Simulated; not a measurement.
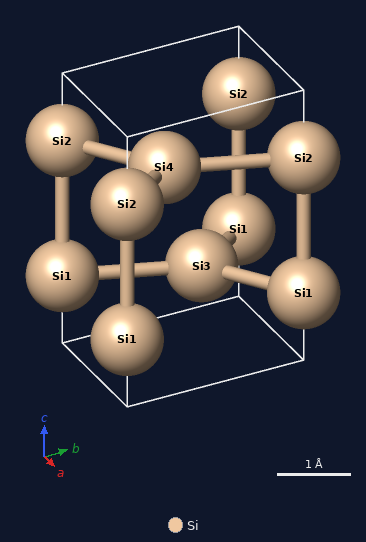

The input geometry (ball-and-stick view of the cell of the calculation, seen slightly off an axis; atoms are numbered from 1 in the order of the input). An atom can appear more than once, as a periodic image. Near neighbours in the periodic cell (some may lie outside the picture): Si has 5 Si at 1.94 to 2.00 Å; Si has 3 Si at 2.00 Å.

# Single-point calculation, with input and output: Si

Si (P6₃/mmc, 4 atoms in the cell), computed with DFT, PBEsol, all-electron LAPW, scalar-relativistic, no spin polarisation.

It belongs to a series of runs on one base structure; here: graphite relaxed under pressure, LAPW. Figures and captions count atoms from 1; the log counts them from 0 in places.

### The input
```yaml
crystal:
  lattice:
    - [3.4583819213, 0.0, 0.0]
    - [-1.7291909606, 2.9950465998, 0.0]
    - [0.0, 0.0, 3.8764937917]
  atoms:
    - { symbol: Si, position: [0.0, 0.0, 0.25] }
    - { symbol: Si, position: [0.0, 0.0, 0.75] }
    - { symbol: Si, position: [0.3333333333, 0.6666666667, 0.25] }
    - { symbol: Si, position: [0.6666666667, 0.3333333333, 0.75] }
kpoints:
  mp_grid: { grid: [12, 12, 4] }
scf:
  occupations: { method: fermi_dirac, width: 0.1 }
hamiltonian:
  xc: pbesol
  pseudopotentials: { kind: all_electron, lapw: { basis_error: 0.0005 } }
output:
  forces: true
  stress: true
  eigenvalues: true
  populations: true
```

Command:
```bash
dft run input.yaml --threads 1 --pin off --max-ram 3584MiB --backend cpu --events-out ev --progress --plain --runs-dir out
```

### Output
```
Si: projections on atomic orbitals take those of the free atom 1s2 2s2 2p6 3s2 3p2, of charge +0.00 (hamiltonian.pseudopotentials.projection_atoms)
LAPW: plane waves up to 10.445 Å⁻¹, error target 5.0e-4 eV per atom; small_component_spin mean_spin; Si in spheres of 0.969 Å, 12 of its electrons in bands, Dirac shells [] (how accurate: hamiltonian.pseudopotentials.lapw.basis_error, Limitations)
Engine: dft, aarch64-unknown-linux-gnu
Pseudopotentials: kind: all_electron
Pseudopotential: Si, LAPW, valence charge 12, lapw/all_electron/scalar/gaussian/Si, Koelling and Harmon's equation, gaussian nucleus
Functional definition: PBEsol
  exchange = pbesol_x
  correlation = pbesol_c
Crystal: 4 atoms, lattice volume = 40.153 Å³
Basis set: ecut = 415.62227319532457 eV, 781 PW (Γ), exchange–correlation at level 2
Bands: 29, of which v1, the nominal top of the filled ones, is band 24 counted from 1 (23 counted from 0)
Symmetry: 24 space group operations
Space group: P63/mmc (ITA 194), of the structure as read, at distance tolerance 3.4e-5 Å
k-points: 57 of 576
Non-local potential: Si, projectors of the file, none
Initial density: superposition of atomic densities (chi_scale 0.1, normalization cell)
Initial wavefunctions: plane waves of lowest kinetic energy (no species holds an atomic orbital)
Functional: x = pbesol(κ = 0.804, μ = 0.12345679012345678), c = pbesol(β = 0.046)
iter 1 solved again at ethr=5.07e-3 eV; its pass at ethr=1.00e-1 eV (dr2=2.43e0 eV) is discarded
SCF iter   1: F=—  HF=-31501.141801 eV  |F-HF|=—  |Δ(HF+E_count)|=         —  Δρ=7.13e-2  dr2=2.43e0  ethr=5.07e-3  ⟨swp⟩=2.0  Hψ=11174  notcnv=0
preconditioner: auto → Kerker (q_TF=auto, 2.811 Å⁻¹)  [metal: Δε(μ)=0.058 eV  Ē_g=10.969 eV  σ=0.100 eV  W_gap=0.14  n_scr=20 (ndim 8)  ℏωp=23.4 eV  f_vac=0.000  D(μ)=1.20/eV (n_scr^D=8)]
SCF iter   2: F=—  HF=-31500.648244 eV  |F-HF|=—  |Δ(HF+E_count)|=   4.94e-1  Δρ=4.52e-2  dr2=1.04e0  ethr=5.07e-3  ⟨swp⟩=2.0  Hψ=4560  notcnv=0
iter 3 solved again at ethr=3.68e-5 eV; its pass at ethr=2.17e-3 eV (dr2=1.77e-2 eV) is discarded
SCF iter   3: F=—  HF=-31500.280137 eV  |F-HF|=—  |Δ(HF+E_count)|=   3.68e-1  Δρ=5.92e-3  dr2=1.76e-2  ethr=3.68e-5  ⟨swp⟩=2.2  Hψ=8298  notcnv=0
SCF iter   4: F=—  HF=-31500.274462 eV  |F-HF|=—  |Δ(HF+E_count)|=         —  Δρ=1.56e-3  dr2=8.52e-4  ethr=3.67e-5  ⟨swp⟩=2.9  Hψ=4457  notcnv=0
the basis was enlarged: its passes take 738.3 KiB over the memory plan, 1 of 1 planned eigensolver slots
SCF iter   5: F=—  HF=-31500.274134 eV  |F-HF|=—  |Δ(HF+E_count)|=   3.28e-4  Δρ=5.75e-4  dr2=1.28e-4  ethr=1.78e-6  ⟨swp⟩=2.0  Hψ=4317  notcnv=0
SCF iter   6: F=—  HF=-31500.274102 eV  |F-HF|=—  |Δ(HF+E_count)|=   3.16e-5  Δρ=1.27e-4  dr2=5.60e-6  ethr=2.66e-7  ⟨swp⟩=2.1  Hψ=4321  notcnv=0
SCF iter   7: F=—  HF=-31500.274102 eV  |F-HF|=—  |Δ(HF+E_count)|=   6.94e-7  Δρ=2.00e-5  dr2=1.53e-7  ethr=1.17e-8  ⟨swp⟩=2.1  Hψ=4325  notcnv=0
SCF iter   8: F=-31500.274101 eV  HF=-31500.274101 eV  |F-HF|=7.71e-10  |Δ(HF+E_count)|=   2.75e-8  Δρ=3.03e-6  dr2=2.72e-9  ethr=3.19e-10  ⟨swp⟩=3.0  Hψ=4475  notcnv=0
SCF 1 converged in 8 iterations: F = -31500.274101 eV  dr2 = 2.72e-9
```

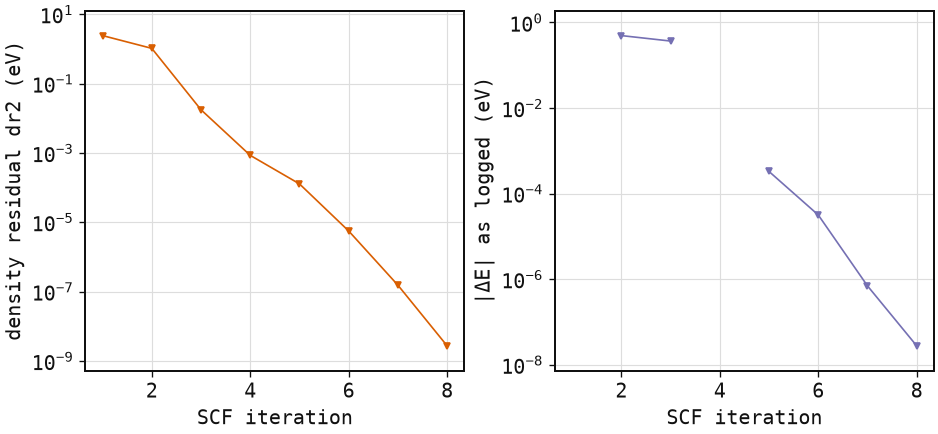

Convergence of the self-consistent field: density residual dr2 and size of the energy change against the SCF iteration. The residual falls at every step.

```
the search or the solves at the SCF's close seem to have found levels that the self-consistency loop had missed (the run counts 1). By its estimate they hold under 1e-12 electrons; where the run keeps them, the occupations were computed again with them
SCF converged after 8 iterations
Free energy (F): -31500.274101 eV
Harris-Foulkes:  -31500.274101 eV  (|F-HF|=7.71e-10)
Internal energy: -31500.233331 eV  (E = F + TS)
E sigma→0 (E₀):  -31500.253716 eV
Entropy (-TS):   -0.040770 eV (-10.193 meV/atom)
Fermi energy:    18.293504 eV
--- Per-component energies (eV) ---
  E_band       = -2454.759056
  E_kinetic    = 31699.457087
  E_xc         = -2238.507103
  E_electrostatic = -60961.183315  (all electrons and nuclei)
  E_smearing   = -0.040770  (= −TS)
  E_closure    = 0.000000  (closes the sum)
  E_atoms      = -31488.843489  (free atoms, spherical and without spin; not in F)
  Σ components = -31500.274101   (vs F -31500.274101, Δ=0.00e0)
  Basis errors (estimates in eV, not in F): energy 2.2e-4 per atom: plane waves 2.0e-4 (1.2e-4 summed), levels above the bands 4.0e-17, relativity 1.9e-8, radial functions 1.8e-5, core shells 3.7e-12; eigenvalues (radial functions only) 4.7e-7; not estimated: angular momenta, meshes, grids; target (lapw.basis_error) 5.0e-4; muffin-tin radii Si 0.969 Å
--- Forces (eV/Å), atoms counted from 1 ---
  atom   1  Si     0.00000000     0.00000000    -0.00000000
  atom   2  Si    -0.00000000    -0.00000000     0.00000000
  atom   3  Si    -0.00000000    -0.00000000     0.00000000
  atom   4  Si     0.00000000     0.00000000    -0.00000000
  max |Σ_I F_I| component: 1.85e-17 eV/Å
--- Stress (GPa, compression-positive) ---
      159.403132       0.000000      -0.000000
       -0.000000     159.403132      -0.000000
       -0.000000      -0.000000     159.756402
  P = ⅓ Tr σ = 159.5209 GPa (1595.209 kbar)
--- Band table (eV; the first three rows and the last of 57) ---
  k-point 0: bands = ["-115.3035", "-115.3022", "-114.8862", "-114.8338", "-71.6080", "-71.6024", "-71.5485", "-71.5485", "-71.5476", "-71.5476", "-71.2840", "-71.0874", "-71.0874", "-71.0610", "-71.0610", "-71.0134", "0.2945", "8.9650", "10.0639", "13.4122", "13.4122", "15.4843", "15.4843", "17.2001", "20.7457", "21.9906", "21.9906", "22.4286", "22.8546"]
  k-point 1: bands = ["-115.3033", "-115.3024", "-114.8785", "-114.8415", "-71.6072", "-71.6032", "-71.5484", "-71.5484", "-71.5477", "-71.5477", "-71.2446", "-71.0835", "-71.0835", "-71.0648", "-71.0648", "-71.0533", "0.8903", "5.5438", "13.8975", "13.8975", "14.2968", "15.7863", "15.7863", "17.6297", "18.9818", "18.9818", "21.0776", "21.0776", "21.2934"]
  k-point 2: bands = ["-115.3028", "-115.3028", "-114.8600", "-114.8600", "-71.6051", "-71.6051", "-71.5480", "-71.5480", "-71.5480", "-71.5480", "-71.1491", "-71.1491", "-71.0742", "-71.0742", "-71.0742", "-71.0742", "2.6595", "2.6595", "15.2053", "15.2053", "15.2053", "15.2053", "18.1413", "18.1413", "18.6050", "18.6050", "18.6050", "18.6050", "21.1371"]
  k-point 56: bands = ["-115.3012", "-115.3012", "-114.8617", "-114.8617", "-71.6048", "-71.6048", "-71.5525", "-71.5525", "-71.5385", "-71.5385", "-71.1496", "-71.1496", "-71.0840", "-71.0840", "-71.0698", "-71.0698", "6.4892", "6.4892", "7.9643", "7.9643", "9.2197", "9.2197", "20.9397", "20.9397", "21.4326", "21.4326", "24.1484", "24.1484", "26.2715"]
--- Löwdin populations: 4 sites ---
  site symbol       q [e]
     0     Si     13.9101
     1     Si     13.9101
     2     Si     13.8400
     3     Si     13.8400
  spilling = 0.008924 (of n_electrons = 56.000000)
```

### File populations.tsv
```
# site	symbol	l	j	q
# orbitals = lowdin
# n_electrons = 56.000000
# spilling = 0.008924
# projection_atom_Si: 1s2 2s2 2p6 3s2 3p2
0	Si	0_1S	-	1.999450
0	Si	0_2S	-	1.959953
0	Si	0_3S	-	1.024632
0	Si	1_2P	-	5.988156
0	Si	1_3P	-	2.937901
1	Si	0_1S	-	1.999450
1	Si	0_2S	-	1.959953
1	Si	0_3S	-	1.024632
1	Si	1_2P	-	5.988156
1	Si	1_3P	-	2.937901
2	Si	0_1S	-	1.999632
2	Si	0_2S	-	1.972905
2	Si	0_3S	-	1.133167
2	Si	1_2P	-	5.992682
2	Si	1_3P	-	2.741658
3	Si	0_1S	-	1.999632
3	Si	0_2S	-	1.972905
3	Si	0_3S	-	1.133167
3	Si	1_2P	-	5.992682
3	Si	1_3P	-	2.741658
```

### Key numbers

```tsv
quantity	value
outcome	converged
space group (tolerance 0.01 Å)	P6₃/mmc (194)
electrons in bands (core shells apart)	48
free energy	−31500.2741 eV
Fermi energy	18.294 eV
pressure	159.52 GPa
largest force (length of the vector)	under 0.001 eV/Å
hardware	1 thread of Arm Neoverse V2, 24 GiB of memory available, shared host
wall time	27 s
peak memory	0.41 GiB
```

The cell is under a pressure of 160 GPa at this level, so it is not at its equilibrium volume.
